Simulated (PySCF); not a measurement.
C4H9NO2: NMR shielding calculation

C4H9NO2, computed with GIAO PBE0/pcSseg-1 NMR shielding, non-relativistic, gas phase (PySCF 2.14.0).

The geometry comes from this level: PBE0-D3(BJ)/def2-SVP. Figures and captions count atoms from 1; the log counts them from 0 in places.

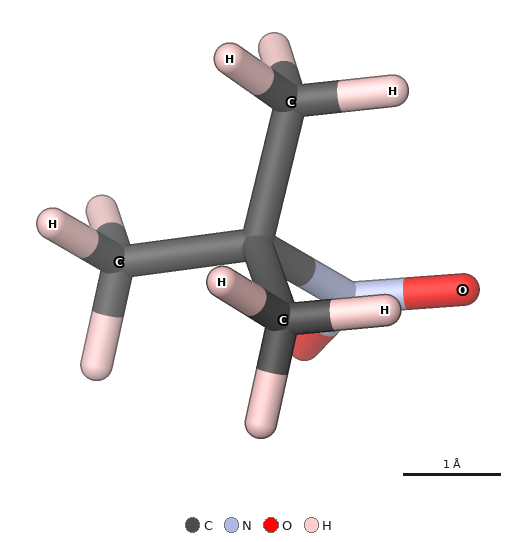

*The structure (stick view, seen at a tilt).*

**Summary**

| quantity | value |
| --- | --- |
| outcome | converged |
| total energy | −362.517780 hartree |
| HOMO | −8.45 eV |
| LUMO | −1.51 eV |
| dipole moment | 3.79 D |
| isotropic shielding, C | 101.8 to 157.3 ppm |
| isotropic shielding, N | −167.1 ppm |
| isotropic shielding, O | −333.1 to −301.0 ppm |
| isotropic shielding, H | 29.2 to 30.3 ppm |
| hardware | 1 CPU thread, shared host |
| wall time | 18 s |
| peak memory | 0.96 GiB |

**Input file**
```
{"job": {"kind": "nmr", "xc": "PBE0", "basis": "pcSseg-1"}, "charge": 0, "multiplicity": 1}
C     -0.838349    -0.631550    -1.075235
C     -0.034106     0.026217     0.040138
C      1.101156     0.877153    -0.517010
C      0.459706    -0.983837     1.057373
N     -0.995073     1.002781     0.736535
O     -1.219052     0.847472     1.912455
O     -1.469234     1.874103     0.044830
H     -0.186002    -1.310836    -1.642672
H     -1.673161    -1.219749    -0.665677
H     -1.241869     0.126810    -1.759147
H      0.711232     1.642700    -1.200721
H      1.655607     1.374492     0.292841
H      1.802115     0.232987    -1.067160
H      1.146122    -1.682481     0.556673
H     -0.370965    -1.558026     1.488588
H      0.997421    -0.493986     1.879987
```

The first line tells a small driver script what to run in PySCF; the rest is the geometry in Å.

Launch command:
```bash
OMP_NUM_THREADS=1 python <driver script> task.json out
```

**The program's output**
```
coarse grid: 13160 points
cycle   1  E = -362.2103003731  dE =  1.128e+00  |g| = 1.158e+00  |ddm| = 3.463e+00
cycle   2  E = -361.7253773919  dE =  4.849e-01  |g| = 2.110e+00  |ddm| = 1.808e+00
cycle   3  E = -362.4506363698  dE = -7.253e-01  |g| = 1.287e-01  |ddm| = 1.215e+00
cycle   4  E = -362.4532103604  dE = -2.574e-03  |g| = 8.102e-02  |ddm| = 1.632e-01
cycle   5  E = -362.4545915842  dE = -1.381e-03  |g| = 2.721e-02  |ddm| = 7.711e-02
cycle   6  E = -362.4547107891  dE = -1.192e-04  |g| = 1.079e-02  |ddm| = 2.356e-02
cycle   7  E = -362.4547319169  dE = -2.113e-05  |g| = 2.347e-03  |ddm| = 8.400e-03
cycle   8  E = -362.4547330334  dE = -1.117e-06  |g| = 3.671e-04  |ddm| = 2.221e-03
final grid: 126592 points
cycle   9  E = -362.5177437601  dE = -2.565e-05  |g| = 1.355e-02  |ddm| = 3.222e-02
cycle  10  E = -362.5176844041  dE =  5.936e-05  |g| = 2.272e-02  |ddm| = 2.477e-02
cycle  11  E = -362.5177785971  dE = -9.419e-05  |g| = 2.130e-03  |ddm| = 1.535e-02
cycle  12  E = -362.5177795267  dE = -9.295e-07  |g| = 2.364e-04  |ddm| = 1.426e-03
cycle  13  E = -362.5177795362  dE = -9.570e-09  |g| = 1.196e-04  |ddm| = 3.166e-04
cycle  14  E = -362.5177795386  dE = -2.405e-09  |g| = 6.098e-05  |ddm| = 1.188e-04
cycle  15  E = -362.5177795392  dE = -5.812e-10  |g| = 2.539e-05  |ddm| = 5.324e-05
```

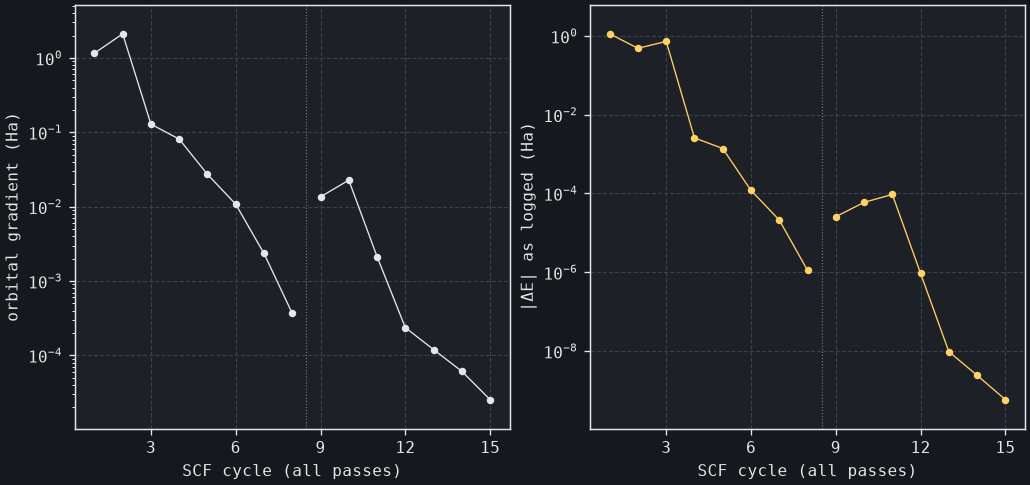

*Convergence of the self-consistent field: orbital gradient and size of the energy change against the SCF cycle. The dotted line marks the change from a coarse to the final integration grid.*

The first 8 cycles use a coarse grid, the final grid takes over at cycle 9, and the field converges after 15 cycles in all.

```
converged SCF energy = -362.5177795392

GIAO shielding tensors (ppm)
atom      isotropic    diamagn.    paramagn.     s11        s22        s33       span
  0 C      154.008     247.053     -93.045    134.636    143.312    184.077     49.441
  1 C      101.827     247.558    -145.731     72.384     76.403    156.694     84.310
  2 C      154.044     247.068     -93.024    134.729    143.378    184.024     49.295
  3 C      157.278     247.409     -90.131    146.379    146.926    178.530     32.151
  4 N     -167.092     315.640    -482.732   -278.410   -271.537     48.671    327.080
  5 O     -333.082     397.648    -730.730   -749.360   -437.417    187.531    936.891
  6 O     -301.000     399.074    -700.074   -662.522   -445.865    205.387    867.909
  7 H       30.232      30.150       0.082     27.178     28.065     35.453      8.274
  8 H       29.926      29.841       0.086     25.906     28.121     35.751      9.845
  9 H       29.175      29.749      -0.574     25.243     27.884     34.398      9.155
 10 H       29.170      29.755      -0.585     25.242     27.870     34.399      9.157
 11 H       29.930      29.850       0.080     25.914     28.119     35.758      9.844
 12 H       30.236      30.159       0.077     27.170     28.080     35.456      8.285
 13 H       30.339      30.227       0.111     26.730     28.694     35.592      8.862
 14 H       29.521      30.022      -0.501     26.230     27.119     35.214      8.984
 15 H       29.533      30.025      -0.492     26.224     27.154     35.223      8.999
```

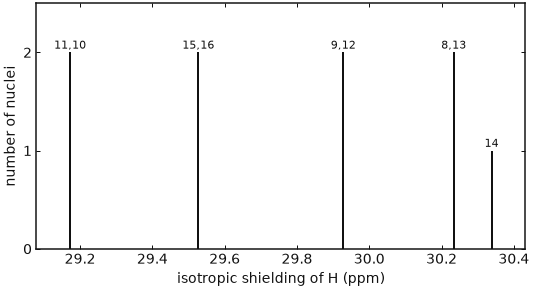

*Isotropic shieldings of the hydrogen nuclei in this fixed geometry, labelled by atom number; shielding grows to the right, so chemical shift grows to the left.*

The least shielded is H11 (29.2 ppm), the most shielded H14 (30.3 ppm).

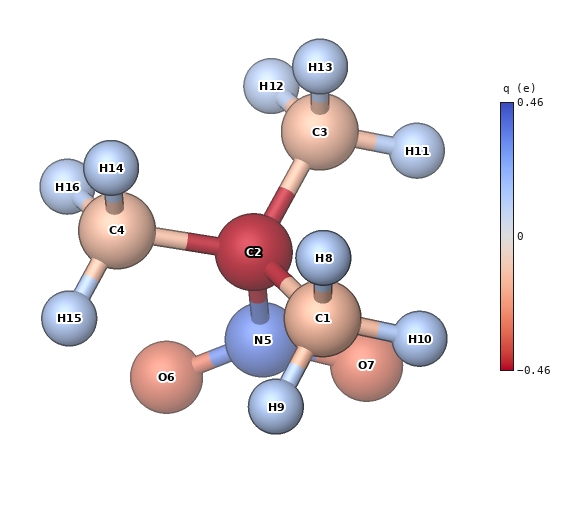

*Mulliken charges, as the colour of each atom (ball-and-stick view, seen at a tilt; atoms are numbered from 1 in the order of the input).*

By element: C −0.44 to −0.14, N +0.35, O −0.31 and H +0.12 to +0.14 e.

Hardware used: one thread of Intel Xeon 6975P-C. The machine was shared with other jobs.
